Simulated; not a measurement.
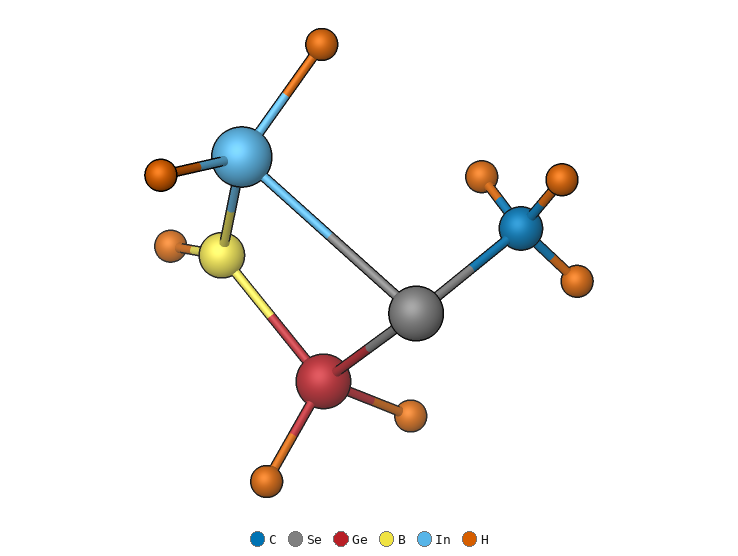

Starting geometry of the run.

Input file:

```yaml
crystal:
  periodic: [false, false, false]
  atoms:
    - {symbol: C, position_ang: [-1.500964, 0.412139, 1.368501]}
    - {symbol: Se, position_ang: [0.200240, 1.275199, 0.935552]}
    - {symbol: Ge, position_ang: [0.050083, 1.007531, -1.461266]}
    - {symbol: B, position_ang: [0.779022, -0.914630, -1.625661]}
    - {symbol: In, position_ang: [1.609383, -1.293202, 0.445800]}
    - {symbol: H, position_ang: [-2.320436, 1.055096, 1.054471]}
    - {symbol: H, position_ang: [-1.519503, 0.282380, 2.448872]}
    - {symbol: H, position_ang: [-1.568769, -0.563738, 0.890766]}
    - {symbol: H, position_ang: [1.017696, 2.079670, -2.000888]}
    - {symbol: H, position_ang: [-1.392611, 1.401939, -1.840601]}
    - {symbol: H, position_ang: [0.700726, -1.557926, -2.629525]}
    - {symbol: H, position_ang: [0.692081, -2.241289, 1.571750]}
    - {symbol: H, position_ang: [3.253062, -0.943179, 0.842229]}
basis:
  gaussian: {orbitals: def2-SVP}
hamiltonian: {xc: {name: PBE}, dispersion: d3bjatm}
md: {timestep: 2 fs, n_steps: 50, ensemble: nvt_langevin, temperature: 500, initial_velocities: maxwell_boltzmann, friction: 0.01, seed: 193}
```

Command:

```sh
dft run in.yaml --threads 2 --pin off --events-out ev --progress --plain --max-ram 32768MiB --backend cpu
```

Output (its end):

```
mean field -128845.76817237 eV, -4734.9946455363 hartree, gradient 2.0e-5 eV, S^2 0.000000; 1 other end points of the search recorded, 0 dependent functions left out
the calculation of the forces begins
reference -128845.76822555 eV, -4734.9946474905 hartree; 53, 53 occupied and 105, 105 virtual orbitals, 1789 factors
md step    50: t =   100.00 fs  T =   672.6 K  F+E_penalty+E_count = -128846.14052883 eV  E_kin = 1.130235 eV  (31 SCF iters, 5 dispersion substeps)
Total energy: -128846.14058201 eV, -4735.0083313378 hartree
Atom 0 at    -1.387189     0.557984     1.451964 Å, force    -0.418661     0.637954    -0.044216 eV/Å
Atom 1 at     0.438168     1.340242     0.798928 Å, force    -1.053556    -0.310615     0.375335 eV/Å
Atom 2 at     0.249037     0.807998    -1.634134 Å, force     1.194146     1.718931    -0.270252 eV/Å
Atom 3 at     0.428409    -1.139500    -1.405678 Å, force     0.049881    -0.812120     0.248330 eV/Å
Atom 4 at     1.404711    -1.551049     0.610926 Å, force     0.162594     0.042548    -0.003331 eV/Å
Atom 5 at    -2.398699     1.014026     1.092449 Å, force     1.734699    -0.084628     0.441772 eV/Å
Atom 6 at    -1.317088     0.502701     2.580793 Å, force    -0.034025     0.326349    -0.821874 eV/Å
Atom 7 at    -1.350935    -0.465689     1.088827 Å, force    -0.136351    -0.643307    -0.126474 eV/Å
Atom 8 at     1.480123     1.581019    -2.442692 Å, force    -0.784713    -0.592700     0.848702 eV/Å
Atom 9 at    -0.957005     1.671418    -1.976356 Å, force    -0.620742     0.145983    -0.291941 eV/Å
Atom 10 at    -0.296850    -1.839583    -2.043261 Å, force    -0.237660    -0.541182    -0.355025 eV/Å
Atom 11 at     0.264016    -2.544378     1.609193 Å, force     0.436512     0.371701    -0.090966 eV/Å
Atom 12 at     3.100746    -1.150419     0.920807 Å, force    -0.292124    -0.258915     0.089939 eV/Å
Dipole moment:    -0.371312     0.131646    -0.193470 e Å
```

The run converged.

Cost: the run behind this (13 atoms in its input) took 3.1 min (wall time) on 2 threads of AMD EPYC 7R13. The host was shared, and the program was a development build.
